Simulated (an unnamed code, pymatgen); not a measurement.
## Indexing a powder pattern

A single-phase powder gives the lines below with neutrons of λ = 1.225 Å. Its formula is Nb2V3Ga3.

Simulated with pymatgen: kinematic powder neutron diffraction, constant wavelength, bound coherent scattering lengths of natural elements, Lorentz factor 1/(sin² θ cos θ), nuclear scattering alone; no thermal factor. Listed are lines of intensity 0.5 or more between 5° and 45°.

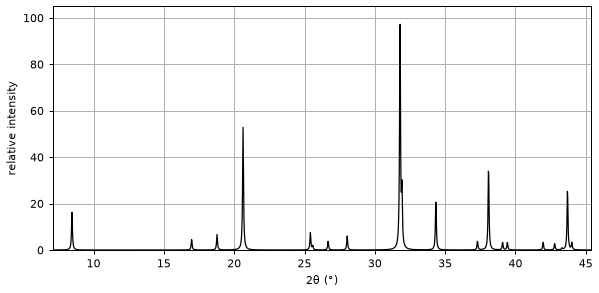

2θ in degrees (relative intensity): 8.465 (16), 16.976 (4.6), 18.778 (6.7), 20.629 (53), 25.418 (7.4), 25.583 (1.7), 26.677 (3.8), 28.035 (6.0), 31.791 (100), 31.926 (23), 34.340 (22), 37.297 (3.8), 38.085 (36), 39.085 (3.4), 39.423 (3.3), 41.967 (3.3), 42.788 (2.8), 43.309 (0.8), 43.699 (26), 44.007 (3.0)

Q: What are the crystal system, the lattice parameters and the possible space groups?

A cell with tetragonal axes accounts for every line: 1/d² = (h² + k²)/a² + l²/c². Least squares over the listed lines gives 1/a² = 0.070937 and 1/c² = 0.014519 Å⁻².

```
2θ (°)  1/d² obs  hkl  1/d² calc
 8.465   0.01452  001    0.01452
16.976   0.05807  002    0.05807
18.778   0.07094  100    0.07094
20.629   0.08546  101    0.08546
25.418   0.12901  102    0.12901
25.583   0.13066  003    0.13067
26.677   0.14187  110    0.14187
28.035   0.15639  111    0.15639
31.791   0.19995  112    0.19995
31.926   0.20161  103    0.20160
34.340   0.23230  004    0.23230
37.297   0.27255  113    0.27254
38.085   0.28375  200    0.28375
39.085   0.29826  201    0.29827
39.423   0.30324  104    0.30323
41.967   0.34182  202    0.34182
42.788   0.35469  210    0.35469
43.309   0.36296  005    0.36296
43.699   0.36921  211    0.36920
44.007   0.37417  114    0.37417
```

Cell: a = 3.7546 Å, c = 8.2992 Å; volume 117.0 Å³.

In the true structure no condition holds for general hkl: the lattice is primitive. The space group sets no further condition on zones or rows. Absences alone leave P4, P-4, P4/m, P422, P4mm, P-42m, P-4m2 and P4/mmm; intensities must choose among them.

In the model, 1 formula unit of Nb2V3Ga3 fills the cell, 14.6 Å³ a site, density 7.78 g/cm³.

The pattern was computed from this structure, Nb₂V₃Ga₃, P-4m2 (no. 115):

| site | atom | x | y | z |
| --- | --- | --- | --- | --- |
| 2g | Nb | 0 | 1/2 | 0.2510 |
| 1c | Ga | 1/2 | 1/2 | 1/2 |
| 1a | Ga | 0 | 0 | 0 |
| 1d | Ga | 0 | 0 | 1/2 |
| 1b | V | 1/2 | 1/2 | 0 |
| 2g | V | 1/2 | 0 | 0.2511 |

The structure is made up (other elements in a known structure type) and was relaxed with DFT (PBEsol) in that symmetry; it need not be stable.

Wall times of the underlying runs (Nb2V3Ga3), all on 4 threads of AMD EPYC 9B45 (Zen 5), shared host:

| program | run | level | atoms | k-mesh | cutoff | wall time |
| --- | --- | --- | --- | --- | --- | --- |
| pymatgen | neutron powder pattern | – | – | – | – | 0.76 s |
| unnamed code | cell relaxation | PBEsol, spin-polarised | 8 | 7×7×3 | 420 eV | 21 s |

[Logs are printed without paths, hosts, clocks, repeated set-up lines and the standing remarks that a program may print on its own settings, such as how far it seeks lower states.]

[A formula made up here can match a known compound.]
